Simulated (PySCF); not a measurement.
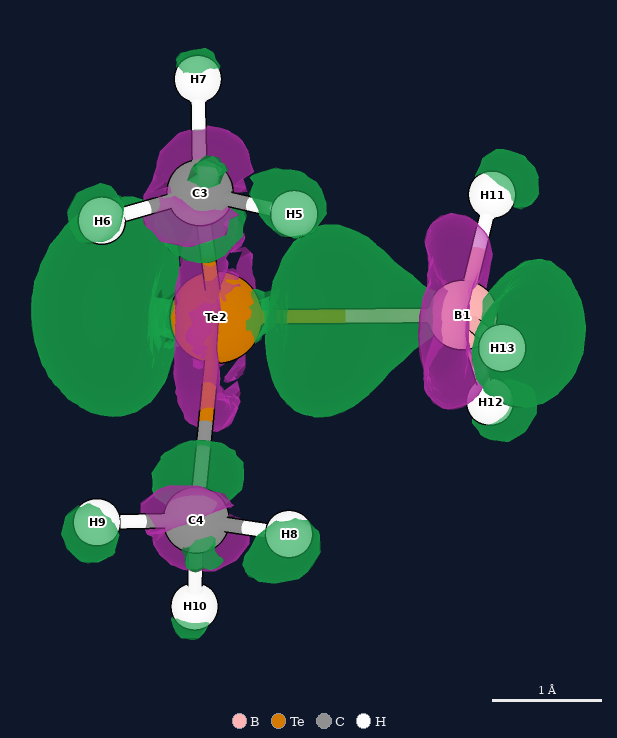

*B(TeMe2)H3 (C₂H₉BTe). Fukui function f⁻ = ρ(N) − ρ(N−1) at fixed geometry, surfaces at ±0.03 e/Å³ (green positive, purple negative).*

Computed with PySCF, B3LYP/def2-SVPD, geometry: GFN2-xTB. Core potentials replace the inner electrons of Te; spin–orbit coupling isn't included. No frequency check shows the geometry to be a minimum. GFN2-xTB bond lengths at metals and heavier atoms can be off by up to 0.1 Å and shapes distorted, which carries into these values.

On which atoms does the density change most on removal of an electron?

f⁻ (Hirshfeld-condensed) is largest on Te2 (0.39); the vertical ionisation energy is 9.27 eV (the stability of the cation's solution wasn't checked). Condensed values hint at sites of electrophilic attack but needn't mark the atom that reacts. Orbital relaxation makes it negative in places (0.21 e in all).

| atom | f⁻ | charge |
| --- | --- | --- |
| B1 | +0.12 | −0.13 |
| Te2 | +0.39 | +0.41 |
| C3 | +0.04 | −0.14 |
| C4 | +0.04 | −0.14 |
| H5 | +0.04 | +0.05 |
| H6 | +0.04 | +0.04 |
| H7 | +0.03 | +0.05 |
| H8 | +0.04 | +0.05 |
| H9 | +0.04 | +0.04 |
| H10 | +0.03 | +0.05 |
| H11 | +0.06 | −0.10 |
| H12 | +0.06 | −0.10 |
| H13 | +0.09 | −0.10 |

Timing: the PySCF run behind this (13 atoms in its input) took 91 s of wall time on one thread of Intel Xeon 6975P-C (Granite Rapids). The host was shared, so the time is rough.
